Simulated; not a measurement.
## Geometry relaxation, with input and output: TaH₂F₅

- system: TaH₂F₅
- method: RKS PBE/def2-SVP

The input holds or restrains some coordinates. It belongs to a series of runs on one base structure; here: pulled along the bonds that form and break, towards end A.

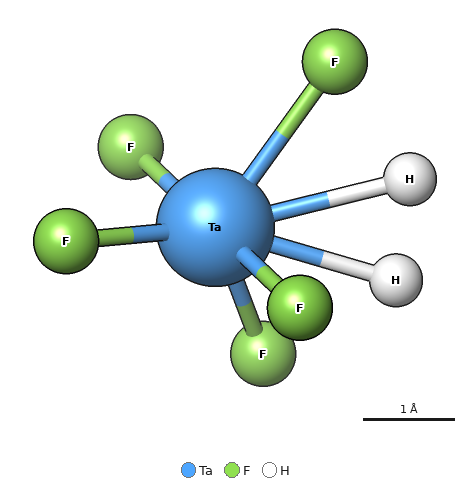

The input geometry (ball-and-stick view, seen at an oblique angle). Sticks mark near contacts. Bond lengths as drawn: F–Ta 1.93 to 2.28 Å and H–Ta 2.10 to 2.22 Å.

Input
```yaml
crystal:
  periodic: [false, false, false]
  atoms:
    - { symbol: Ta, position_ang: [0.0, 0.0, 0.0] }
    - { symbol: F, position_ang: [2.28, 0.0, 0.0] }
    - { symbol: F, position_ang: [0.0, 0.0, 1.93] }
    - { symbol: F, position_ang: [0.0, 0.0, -1.93] }
    - { symbol: F, position_ang: [-0.965, 1.6714, 0.0] }
    - { symbol: F, position_ang: [-0.965, -1.6714, 0.0] }
    - { symbol: H, position_ang: [0.6622, -1.6867, 1.0613] }
    - { symbol: H, position_ang: [1.6779, -1.2317, 0.775] }
basis:
  gaussian: { orbitals: def2-SVP }
hamiltonian:
  xc: pbe
relax:
  f_tol: 0.15
  max_steps: 25
  restrain:
    - { distance: [0, 6], at: 3.0, k: 30.0 }
    - { distance: [7, 1], at: 2.12, k: 30.0 }
    - { distance: [0, 1], at: 1.93, k: 30.0 }
    - { distance: [7, 6], at: 0.66, k: 30.0 }
```

Run on 2 threads of Arm Neoverse V2, 24 GiB of memory available, shared host.

Command:
```bash
dft run input.yaml --threads 2 --pin off --max-ram 3072MiB --backend cpu --events-out ev --progress --plain --runs-dir out
```

The program's output
```
The last accepted step is kept in [file] (removed where the run ends without a failure and the disk answers)
Engine: dft, aarch64-unknown-linux-gnu
Functional definition: PBE
  parameter kappa = 0.804
  parameter beta = 0.06672455060314922
  exchange = pbe_x(kappa = kappa, mu = beta*pi^2/3)
  correlation = pbe_c(beta = beta)
1160 factors; their error is unknown
mean field evaluation 1: about -15141.2360 eV, gradient 7.8e1 eV
mean field evaluation 2: about -14835.0656 eV, gradient 3.7e2 eV
mean field evaluation 4: about -15148.1804 eV, gradient 4.8e1 eV
mean field evaluation 8: about -15152.0082 eV, gradient 4.2e-1 eV
mean field evaluation 16: about -15151.9378 eV, gradient 2.8e-3 eV
mean field -15151.93777246 eV, -556.8234427858 hartree, gradient 2.9e-5 eV, S^2 0.000000; 0 other end points of the search recorded, 0 dependent functions left out
the calculation of the forces begins
reference -15151.93783974 eV, -556.8234452581 hartree; 30, 30 occupied and 82, 82 virtual orbitals, 1160 factors
relax step   1: F+E_penalty+E_count = -15151.93777246 eV  Δ(F+E_penalty+E_count) = +0.000e0 eV  max|allowed force component| = 3.750e0 eV/Å  E_restraint = 22.03565100 eV  max|allowed force component, restraints' pulls added| = 2.524e1 eV/Å  Δτ_max = 0.0000 Å  (31 SCF iters, accepted)
  distance Ta 0 - H 6 = 2.1000 Å
  distance H 7 - F 1 = 1.5749 Å
  distance Ta 0 - F 1 = 2.2800 Å
  distance H 7 - H 6 = 1.1492 Å
these checks for a lower state are left out or cut short: starts, cluster_reference, orbital_swaps, neighbouring_geometries, increment
1160 factors; their error is unknown
mean field -15152.97656432 eV, -556.8616176824 hartree, gradient 1.6e-5 eV, S^2 0.000000; 0 other end points of the search recorded, 0 dependent functions left out
the calculation of the forces begins
reference -15152.97663116 eV, -556.8616201385 hartree; 30, 30 occupied and 82, 82 virtual orbitals, 1160 factors
relax step   2: F+E_penalty+E_count = -15152.97656432 eV  Δ(F+E_penalty+E_count) = -1.039e0 eV  max|allowed force component| = 3.749e0 eV/Å  E_restraint = 9.83253336 eV  max|allowed force component, restraints' pulls added| = 1.545e1 eV/Å  Δτ_max = 0.1949 Å  (44 SCF iters, accepted)
  distance Ta 0 - H 6 = 2.3624 Å
  distance H 7 - F 1 = 1.7808 Å
  distance Ta 0 - F 1 = 2.1835 Å
  distance H 7 - H 6 = 0.9238 Å
these checks for a lower state are left out or cut short: starts, cluster_reference, orbital_swaps, neighbouring_geometries, increment
1160 factors; their error is unknown
mean field evaluation 32: about -15153.8054 eV, gradient 1.8e-1 eV
mean field -15153.73731501 eV, -556.8895747547 hartree, gradient 1.5e-5 eV, S^2 0.000000; 0 other end points of the search recorded, 0 dependent functions left out
the calculation of the forces begins
reference -15153.73738112 eV, -556.8895771840 hartree; 30, 30 occupied and 82, 82 virtual orbitals, 1160 factors
relax step   3: F+E_penalty+E_count = -15153.73731501 eV  Δ(F+E_penalty+E_count) = -7.608e-1 eV  max|allowed force component| = 5.183e0 eV/Å  E_restraint = 2.51253733 eV  max|allowed force component, restraints' pulls added| = 8.359e0 eV/Å  Δτ_max = 0.1943 Å  (36 SCF iters, accepted)
  distance Ta 0 - H 6 = 2.6226 Å
  distance H 7 - F 1 = 2.0320 Å
  distance Ta 0 - F 1 = 2.0323 Å
  distance H 7 - H 6 = 0.7429 Å
these checks for a lower state are left out or cut short: starts, cluster_reference, orbital_swaps, neighbouring_geometries, increment
1160 factors; their error is unknown
mean field -15154.37219983 eV, -556.9129063412 hartree, gradient 1.8e-5 eV, S^2 0.000000; 0 other end points of the search recorded, 0 dependent functions left out
the calculation of the forces begins
reference -15154.37226542 eV, -556.9129087518 hartree; 30, 30 occupied and 82, 82 virtual orbitals, 1160 factors
relax step   4: F+E_penalty+E_count = -15154.37219983 eV  Δ(F+E_penalty+E_count) = -6.349e-1 eV  max|allowed force component| = 3.562e0 eV/Å  E_restraint = 0.48327343 eV  max|allowed force component, restraints' pulls added| = 3.525e0 eV/Å  Δτ_max = 0.1948 Å  (34 SCF iters, accepted)
  distance Ta 0 - H 6 = 2.8352 Å
  distance H 7 - F 1 = 2.1214 Å
  distance Ta 0 - F 1 = 1.9354 Å
  distance H 7 - H 6 = 0.7310 Å
these checks for a lower state are left out or cut short: starts, cluster_reference, orbital_swaps, neighbouring_geometries, increment
1160 factors; their error is unknown
mean field -15154.72150838 eV, -556.9257431936 hartree, gradient 1.9e-5 eV, S^2 0.000000; 0 other end points of the search recorded, 0 dependent functions left out
the calculation of the forces begins
reference -15154.72157378 eV, -556.9257455973 hartree; 30, 30 occupied and 82, 82 virtual orbitals, 1160 factors
relax step   5: F+E_penalty+E_count = -15154.72150838 eV  Δ(F+E_penalty+E_count) = -3.493e-1 eV  max|allowed force component| = 1.109e0 eV/Å  E_restraint = 0.11262422 eV  max|allowed force component, restraints' pulls added| = 1.153e0 eV/Å  Δτ_max = 0.1925 Å  (34 SCF iters, accepted)
  distance Ta 0 - H 6 = 3.0069 Å
  distance H 7 - F 1 = 2.1572 Å
  distance Ta 0 - F 1 = 1.8928 Å
  distance H 7 - H 6 = 0.7285 Å
these checks for a lower state are left out or cut short: starts, cluster_reference, orbital_swaps, neighbouring_geometries, increment
1160 factors; their error is unknown
mean field -15154.78690611 eV, -556.9281465162 hartree, gradient 2.4e-5 eV, S^2 0.000000; 0 other end points of the search recorded, 0 dependent functions left out
the calculation of the forces begins
reference -15154.78697223 eV, -556.9281489460 hartree; 30, 30 occupied and 82, 82 virtual orbitals, 1160 factors
relax step   6: F+E_penalty+E_count = -15154.78690611 eV  Δ(F+E_penalty+E_count) = -6.540e-2 eV  max|allowed force component| = 1.422e0 eV/Å  E_restraint = 0.07095132 eV  max|allowed force component, restraints' pulls added| = 3.952e-1 eV/Å  Δτ_max = 0.1999 Å  (34 SCF iters, accepted)
  distance Ta 0 - H 6 = 3.0001 Å
  distance H 7 - F 1 = 2.1351 Å
  distance Ta 0 - F 1 = 1.9054 Å
  distance H 7 - H 6 = 0.7224 Å
these checks for a lower state are left out or cut short: starts, cluster_reference, orbital_swaps, neighbouring_geometries, increment
1160 factors; their error is unknown
mean field evaluation 64: about -15154.8837 eV, gradient 2.1e-2 eV
mean field -15154.81716128 eV, -556.9292583732 hartree, gradient 1.5e-5 eV, S^2 0.000000; 0 other end points of the search recorded, 0 dependent functions left out
the calculation of the forces begins
reference -15154.81722748 eV, -556.9292608058 hartree; 30, 30 occupied and 82, 82 virtual orbitals, 1160 factors
relax step   7: F+E_penalty+E_count = -15154.81716128 eV  Δ(F+E_penalty+E_count) = -3.026e-2 eV  max|allowed force component| = 1.417e0 eV/Å  E_restraint = 0.07099142 eV  max|allowed force component, restraints' pulls added| = 1.259e-1 eV/Å  Δτ_max = 0.2000 Å  (33 SCF iters, accepted)
  distance Ta 0 - H 6 = 2.9998 Å
  distance H 7 - F 1 = 2.1290 Å
  distance Ta 0 - F 1 = 1.9049 Å
  distance H 7 - H 6 = 0.7234 Å
these checks for a lower state are left out or cut short: starts, cluster_reference, orbital_swaps, neighbouring_geometries, increment
1160 factors; their error is unknown
mean field -15154.83646617 eV, -556.9299678146 hartree, gradient 1.6e-5 eV, S^2 0.000000; 0 other end points of the search recorded, 0 dependent functions left out
the calculation of the forces begins
reference -15154.83653240 eV, -556.9299702486 hartree; 30, 30 occupied and 82, 82 virtual orbitals, 1160 factors
relax step   8: F+E_penalty+E_count = -15154.83646617 eV  Δ(F+E_penalty+E_count) = -1.930e-2 eV  max|allowed force component| = 1.198e0 eV/Å  E_restraint = 0.11403710 eV  max|allowed force component, restraints' pulls added| = 1.119e0 eV/Å  Δτ_max = 0.1979 Å  (34 SCF iters, rejected (line search))
  distance Ta 0 - H 6 = 3.0247 Å
  distance H 7 - F 1 = 2.1572 Å
  distance Ta 0 - F 1 = 1.9054 Å
  distance H 7 - H 6 = 0.7307 Å
these checks for a lower state are left out or cut short: starts, cluster_reference, orbital_swaps, neighbouring_geometries, increment
1160 factors; their error is unknown
mean field -15154.81963099 eV, -556.9293491332 hartree, gradient 2.4e-5 eV, S^2 0.000000; 0 other end points of the search recorded, 0 dependent functions left out
the calculation of the forces begins
reference -15154.81969724 eV, -556.9293515677 hartree; 30, 30 occupied and 82, 82 virtual orbitals, 1160 factors
relax step   9: F+E_penalty+E_count = -15154.81963099 eV  Δ(F+E_penalty+E_count) = -2.470e-3 eV  max|allowed force component| = 1.459e0 eV/Å  E_restraint = 0.06899841 eV  max|allowed force component, restraints' pulls added| = 7.444e-2 eV/Å  Δτ_max = 0.0536 Å  (28 SCF iters, accepted)
  distance Ta 0 - H 6 = 2.9993 Å
  distance H 7 - F 1 = 2.1297 Å
  distance Ta 0 - F 1 = 1.9057 Å
  distance H 7 - H 6 = 0.7226 Å
1160 factors; their error is unknown
mean field evaluation 96: about -15154.8898 eV, gradient 8.7e-3 eV
```

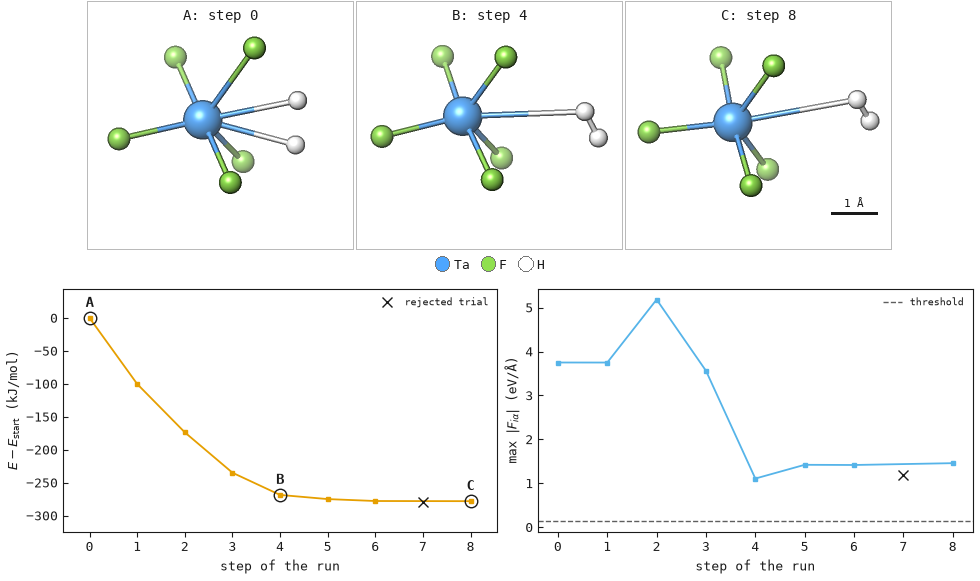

Frames of the restrained relaxation (ball-and-stick view, seen at a tilt) above the curves, on which the letters mark them (the first geometry is step 0 here and step 1 in the log).

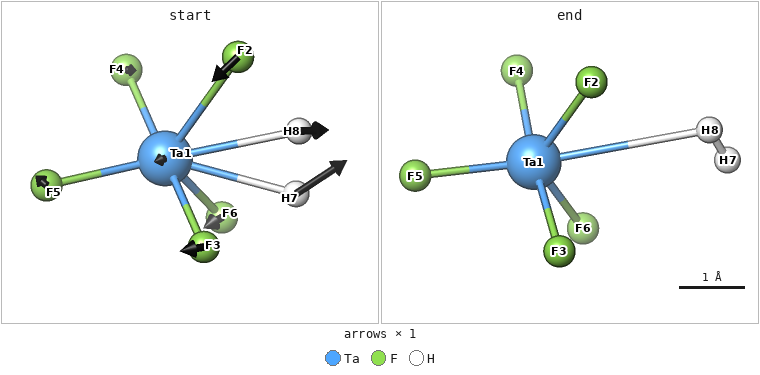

Before (left) and after (right) the restrained relaxation, at one scale (ball-and-stick view, seen at a tilt). The black arrows give the displacements, at true length. Over 8 geometry steps the energy falls by 278.1 kJ/mol. The largest force component goes from 3.8 to 1.5 eV/Å. The line search rejected the trial step at point 7 (counted from 0) and went back. H7 moves most after the best rigid fit: 0.96 Å. Largest moves by element: H 0.96 Å, F 0.57 Å, Ta 0.20 Å. Distances before and after: Ta1–H7 2.100 → 2.999 Å, Ta1–H8 2.221 → 2.781 Å, H7–H8 1.149 → 0.723 Å, Ta1–F2 2.280 → 1.906 Å. New bonds form: H7–H8 (1.15 → 0.72 Å). Bonds break: Ta1–H7 (2.10 → 3.00 Å). Among the angles that change: F4–Ta1–H8 110.4° → 94.5°, F5–Ta1–H8 149.1° → 164.8°, F3–Ta1–H8 69.6° → 81.3°. (Atoms are counted from 1 in the order of the input.)

```
mean field -15154.81963099 eV, -556.9293491332 hartree, gradient 2.4e-5 eV, S^2 0.000000; 1 other end points of the search recorded, 0 dependent functions left out
the calculation of the forces begins
reference -15154.81969724 eV, -556.9293515677 hartree; 30, 30 occupied and 82, 82 virtual orbitals, 1160 factors
Total energy: -15154.81969724 eV, -556.9293515677 hartree
Atom 0 at    -0.067375     0.182841     0.019061 Å, force     0.679646     0.005521     0.128134 eV/Å
Atom 1 at     1.828066     0.278901     0.191316 Å, force    -0.728171     0.231309    -0.131228 eV/Å
Atom 2 at    -0.215135     0.399946     1.900006 Å, force     0.007304    -0.003188    -0.053175 eV/Å
Atom 3 at     0.169553    -0.137409    -1.836192 Å, force     0.003269    -0.011745     0.020309 eV/Å
Atom 4 at    -0.966644     1.784210    -0.299813 Å, force     0.018269    -0.041786    -0.009212 eV/Å
Atom 5 at    -1.136958    -1.352253     0.123196 Å, force     0.026828     0.074443    -0.004072 eV/Å
Atom 6 at     1.318327    -2.317132     0.927665 Å, force    -1.145467    -1.458854     0.286435 eV/Å
Atom 7 at     1.760266    -1.757503     0.811061 Å, force     1.138322     1.204299    -0.237191 eV/Å
Dipole moment:    -0.006892    -0.032047     0.012633 e Å
```

Trajectory as extended XYZ (Å, eV, eV/Å), 9 frames, from step=1 to step=9
```
8
Properties=species:S:1:pos:R:3:forces:R:3 step=1 energy=-15151.93777
Ta    0.0000    0.0000    0.0000    2.4548  -1.4827   0.5240
F     2.2800    0.0000    0.0000   -3.2515   0.4892  -0.1756
F     0.0000    0.0000    1.9300   -0.6380   1.1677  -0.6324
F     0.0000    0.0000   -1.9300    0.1847  -0.0251   1.2272
F    -0.9650    1.6714    0.0000    0.7708  -1.4649   0.1087
F    -0.9650   -1.6714    0.0000   -0.2789   1.8119  -0.5028
H     0.6622   -1.6867    1.0613    3.7503   0.8210  -0.9989
H     1.6779   -1.2317    0.7750   -2.9922  -1.3170   0.4498
8
Properties=species:S:1:pos:R:3:forces:R:3 step=2 energy=-15152.97656
Ta    0.0310    0.0952   -0.0584    2.6293  -3.6006   2.9924
F     2.2142    0.0689   -0.0421   -3.7494   0.9066  -0.4288
F    -0.0048    0.0123    1.9132   -0.3753   0.9367  -1.6766
F     0.0021    0.0020   -1.9326    0.0652   0.0752  -0.0989
F    -0.9652    1.6725   -0.0001    0.2082  -0.1990  -0.1721
F    -0.9576   -1.6398   -0.0047    0.7086   2.7514  -0.4824
H     0.8115   -1.7948    1.1247    2.7267   1.1485  -1.0725
H     1.5589   -1.3348    0.8363   -2.2133  -2.0188   0.9390
8
Properties=species:S:1:pos:R:3:forces:R:3 step=3 energy=-15153.73732
Ta    0.0615    0.1901   -0.0996    2.0814  -5.1832   3.6569
F     2.0935    0.1577   -0.0934   -3.0820   0.7836  -0.2622
F    -0.0077    0.0271    1.8746   -0.0797   0.8050  -1.9022
F     0.0008    0.0054   -1.9461   -0.0256   0.1007  -0.7956
F    -0.9701    1.6879   -0.0081   -0.5447   1.2382  -0.2344
F    -0.9322   -1.5786   -0.0138    1.1364   2.9815  -0.4979
H     0.9453   -1.9136    1.1933   -0.4721  -0.6807   0.2015
H     1.4989   -1.4943    0.9295    0.9862  -0.0451  -0.1660
8
Properties=species:S:1:pos:R:3:forces:R:3 step=4 energy=-15154.37220
Ta    0.0474    0.2099   -0.1039    0.7621  -3.5619   2.1757
F     1.9828    0.1961   -0.1041   -1.5091   0.5766  -0.1486
F    -0.0093    0.0556    1.8250    0.0049   0.5888  -0.9696
F    -0.0015    0.0107   -1.9650   -0.0133   0.1734  -0.5401
F    -0.9810    1.7301   -0.0225   -0.3314   0.9096  -0.2450
F    -0.9058   -1.4931   -0.0334    0.6470   1.8722  -0.3591
H     1.0516   -2.0576    1.2702   -0.7277  -0.9912   0.4572
H     1.5059   -1.5701    0.9699    1.1675   0.4324  -0.3704
8
Properties=species:S:1:pos:R:3:forces:R:3 step=5 energy=-15154.72151
Ta   -0.0130    0.2034   -0.0886    0.3399  -0.9955   0.5361
F     1.8796    0.1914   -0.0650   -0.4594   0.3968  -0.1337
F    -0.0592    0.1161    1.8075   -0.0153   0.2635  -0.0348
F    -0.0073    0.0220   -1.9695    0.0385   0.1887  -0.2284
F    -0.9732    1.7973   -0.0829   -0.0290   0.2539  -0.1634
F    -0.9761   -1.4089   -0.0648   -0.0609   0.2520  -0.0522
H     1.2024   -2.1753    1.2919   -0.8578  -1.1085   0.5382
H     1.6370   -1.6644    1.0077    1.0441   0.7490  -0.4618
8
Properties=species:S:1:pos:R:3:forces:R:3 step=6 energy=-15154.78691
Ta   -0.0555    0.1439   -0.0330    0.5685   0.4331  -0.1663
F     1.8464    0.2366    0.0354   -0.7328   0.1098  -0.0815
F    -0.1527    0.2124    1.8563   -0.0028   0.0433   0.1052
F     0.0499   -0.0231   -1.9208    0.0480  -0.0320   0.0242
F    -0.9059    1.8020   -0.1903    0.0732  -0.2299   0.0290
F    -1.1662   -1.3635   -0.0227    0.0351  -0.0533   0.0473
H     1.3253   -2.2346    1.1656   -1.1001  -1.4216   0.5301
H     1.7488   -1.6921    0.9459    1.1109   1.1506  -0.4881
8
Properties=species:S:1:pos:R:3:forces:R:3 step=7 energy=-15154.81716
Ta   -0.0649    0.1808    0.0074    0.7899  -0.0943   0.1144
F     1.8322    0.2706    0.1562   -0.7158   0.2340  -0.1190
F    -0.1988    0.3655    1.8910    0.0014   0.0159   0.0050
F     0.1447   -0.1110   -1.8547    0.0090  -0.0085  -0.0228
F    -0.9590    1.7875   -0.2748   -0.0610   0.0737  -0.0339
F    -1.1191   -1.3637    0.0964   -0.0318   0.0380   0.0037
H     1.3086   -2.3031    0.9784   -1.1058  -1.4173   0.3364
H     1.7464   -1.7450    0.8365    1.1140   1.1586  -0.2837
8
Properties=species:S:1:pos:R:3:forces:R:3 step=8 energy=-15154.83647 accepted=F
Ta   -0.0777    0.1979    0.0482    0.5034   0.1974   0.0157
F     1.8121    0.3069    0.2655   -0.7712   0.2083  -0.1293
F    -0.2531    0.4931    1.9241    0.0100  -0.0587  -0.3120
F     0.2239   -0.1946   -1.7931   -0.0694   0.0518   0.2965
F    -0.9860    1.7890   -0.3635    0.2207  -0.4100   0.1052
F    -1.1350   -1.3478    0.1935    0.1112   0.2319  -0.0192
H     1.3320   -2.3721    0.7945   -0.9169  -1.1982   0.0653
H     1.7740   -1.7908    0.7670    0.9123   0.9775  -0.0220
8
Properties=species:S:1:pos:R:3:forces:R:3 step=9 energy=-15154.81963
Ta   -0.0674    0.1828    0.0191    0.6796   0.0055   0.1281
F     1.8281    0.2789    0.1913   -0.7282   0.2313  -0.1312
F    -0.2151    0.3999    1.9000    0.0073  -0.0032  -0.0532
F     0.1696   -0.1374   -1.8362    0.0033  -0.0117   0.0203
F    -0.9666    1.7842   -0.2998    0.0183  -0.0418  -0.0092
F    -1.1370   -1.3523    0.1232    0.0268   0.0744  -0.0041
H     1.3183   -2.3171    0.9277   -1.1455  -1.4589   0.2864
H     1.7603   -1.7575    0.8111    1.1383   1.2043  -0.2372
```

Key numbers

- outcome: converged under the restraints of the input
- total energy: −15154.8197 eV
- mean-field energy: −15154.8197 eV
- largest force (length of the vector) at the end, held atoms and coordinates included: 1.877 eV/Å
- wall time: 25 s (CPU time 50 s)
- peak memory: 0.15 GiB
